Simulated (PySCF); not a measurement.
C5H10OSi (SMILES CC#CC[SiH2]OC)

```xyz
17

C     3.9984    0.5041    0.1424
C     2.6548   -0.0361    0.0812
C     1.5477   -0.4920    0.0276
C     0.2085   -1.0243   -0.0292
Si   -1.0809    0.3275    0.3130
O    -2.4698   -0.5062    0.1916
C    -3.7671   -0.0229    0.3478
H     3.9627    1.5718    0.3605
H     4.5061    0.3558   -0.8109
H     4.5689    0.0045    0.9257
H     0.1155   -1.8288    0.7038
H     0.0425   -1.4648   -1.0150
H    -1.0203    1.4104   -0.6764
H    -0.9248    0.9147    1.6497
H    -3.9803    0.7603   -0.3834
H    -3.9098    0.3906    1.3490
H    -4.4591   -0.8525    0.1992
```

Geometry: GFN2-xTB.

These are results of wB97X-D/def2-SVPD, SCF density, gas phase (PySCF 2.14.0), not measurements.

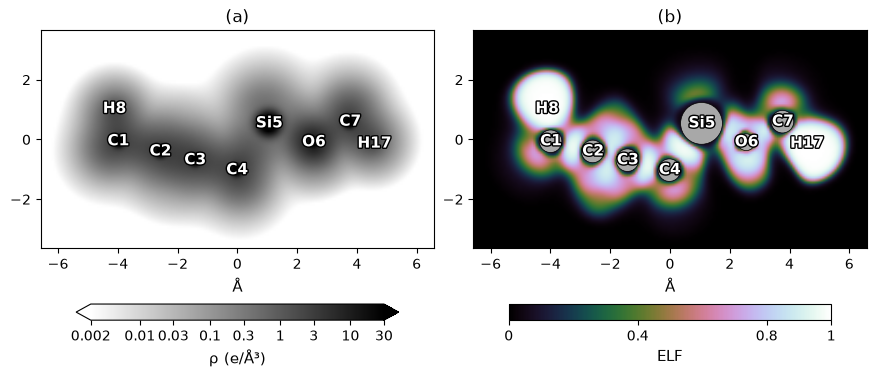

Figure 1. (a) electron density; (b) ELF on the plane of atoms O6, C7 and H17. Grey discs cover the atomic cores in the ELF map.

### What does the map show?

- The section cuts through C, Si, O and H sites.
- C–C (1.20 Å): ρ is about 2.7 e/Å³ halfway; the ELF peaks at about 0.85 between the atoms; a short, multiple covalent bond.
- C–O (1.39 Å): the density is about 2.1 e/Å³ at the midpoint, with its minimum of 1.7 e/Å³ about 0.5 Å from C; the ELF peaks at about 0.90 between the atoms; a polar covalent bond.
- Si–O (1.62 Å): ρ at the midpoint is about 1.1 e/Å³; the ELF peaks at about 0.85 between the atoms: a short, strongly polar bond.
- C–Si (1.90 Å): ρ is about 0.94 e/Å³ halfway; the ELF peaks at about 1 between the atoms, as expected for a covalent bond.
- C–H (1.09 Å): ρ at the midpoint is about 2 e/Å³; the ELF climbs to about 1 towards the hydrogen, as it does in any bond to H; an ordinary covalent bond to hydrogen.
- The ELF also peaks beside O6, away from the bonds: lone-pair regions.

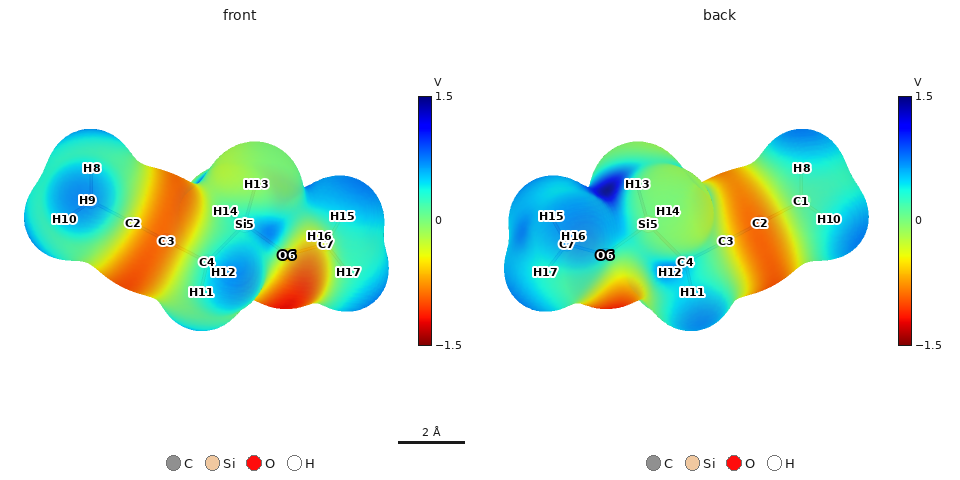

Figure 2. The electrostatic potential painted on the density surface at 0.002 e/bohr³, seen from the front and from behind; red is negative and blue positive.

### Describe the electrostatic potential map.

The most negative region (about −1.2 V) lies over O6, the most positive (about +1.2 V) over Si5. O6 is a likely acceptor of a hydrogen bond.

### How polar is the molecule by this calculation?

Its dipole moment is 0.77 D.

The TDDFT wB97X-D/def2-SVPD run behind this (17 atoms in its input) took 97 s of wall time on one thread of Arm Neoverse V1, with a peak memory of 0.95 GiB. The host was shared, so the time is rough.
